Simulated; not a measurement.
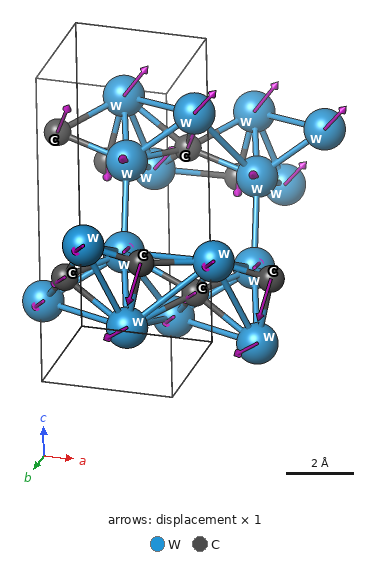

This is a relaxation of solid W$_{3}$C$_{2}$ (a generated structure, set up in P1) (coarse preliminary run). The starting structure is drawn; purple arrows show the displacements (the part carried along by the change of the cell is left out), at their true length.

Style: ball-and-stick. Shown: the cell of the calculation, reduced to other axes, repeated 2 × 1 × 1 with one cell outlined, from a free direction. Lengths and directions refer to the drawn axes.

Theory: DFT PBE, scalar-relativistic, plane waves, PAW.

Input file:
```yaml
crystal:
  lattice:
    - [4.1007757273, -0.0320259656, 0.0161039434]
    - [-0.0320259656, 4.0930556048, 0.0375543462]
    - [0.040516022, 0.0944832381, 10.0534810669]
  atoms:
    - { symbol: W, position: [0.5166686663, 0.5219095644, 0.1197179915] }
    - { symbol: W, position: [0.558439826, 0.510373659, 0.6279715475] }
    - { symbol: W, position: [0.4365379902, 0.50817056, 0.3490306774] }
    - { symbol: W, position: [0.4893672882, 0.5020107047, 0.8892757854] }
    - { symbol: W, position: [-0.0086763333, -0.104801138, 0.2540873364] }
    - { symbol: W, position: [0.0035304581, 0.0247847428, 0.7327408577] }
    - { symbol: C, position: [0.9396204955, 0.5188229937, 0.2574823614] }
    - { symbol: C, position: [1.0282382551, 0.4711900392, 0.7624113497] }
    - { symbol: C, position: [0.5591108672, 0.0194657373, 0.2573691838] }
    - { symbol: C, position: [0.4771624866, 0.0280731369, 0.7499129091] }
basis:
  ecutwfc: 420
kpoints:
  mp_grid: { grid: [6, 6, 2] }
hamiltonian:
  xc: pbe
scf:
  occupations: { method: gaussian, width: 0.2 }
  lower_state_search: "off"
output:
  forces: true
  stress: true
  eigenvalues: true
relax:
  adjacent_minimum: "off"
  f_tol: 0.025
  max_steps: 60
  cell: { stress_tol: 0.25 }
```

Command:
```bash
dft run input.yaml --threads 1 --pin off --max-ram 2560MiB --backend cpu --events-out ev --progress --plain --runs-dir out
```

What did the optimiser do to the structure, and how much energy did it gain?

The energy falls by 20.146 eV per cell of the calculation in 23 accepted moves (25 points after the start). The largest force component goes from 22 to 0.016 eV/Å. Pressure: 7.01 GPa at the start and −0.09 GPa at the end. The line search rejected the trial step at point 23 of the run, counted from 0. At 1 point the geometry stayed and the basis and grid were re-selected for the new cell (energy shift of 7.6 meV per cell of the calculation at most each time). C8 moves most relative to the cell: 1.41 Å along [−1 2 −1]. Largest moves by element: C 1.41 Å, W 1.35 Å. The volume changes by −30.6 %, with a 4.093 → 3.014 Å (−26.4 %), b 4.101 → 4.327 Å (+5.5 %), c 10.054 → 9.463 Å (−5.9 %), α 90.5° → 90.0°, β 91.1° → 108.5°, γ 90.9° → 90.0°. Some distances before and after: W2–C7 5.700 → 2.164 Å, W1–C8 5.644 → 2.157 Å, W1–W4 6.289 → 2.989 Å, W2–W3 6.039 → 2.976 Å. New near contacts form, among them: W1–C8 (4.13 → 2.16 Å), W1–C8 (5.64 → 2.16 Å), W1–W4 (4.60 → 2.99 Å), W1–W4 (4.82 → 2.98 Å). Near contacts open, among them: W1–C7 (2.23 → 3.65 Å), W2–C8 (2.37 → 3.65 Å). Bond angles that change, for instance: W5–C7–W5 167.3° → 88.7°, W6–C8–W6 162.3° → 88.7°, W4–W1–W5 116.0° → 179.6°. Within 0.06 Å the space group is P1 at the start and Immm at the end; at a tighter tolerance it can be lower.

The PBE cell relaxation behind this (10 atoms in its input) took 5.8 min of wall time on one thread of AMD EPYC 9R45 (Zen 5), with a peak memory of 0.75 GiB. The host was shared with other jobs. The program was a development build.
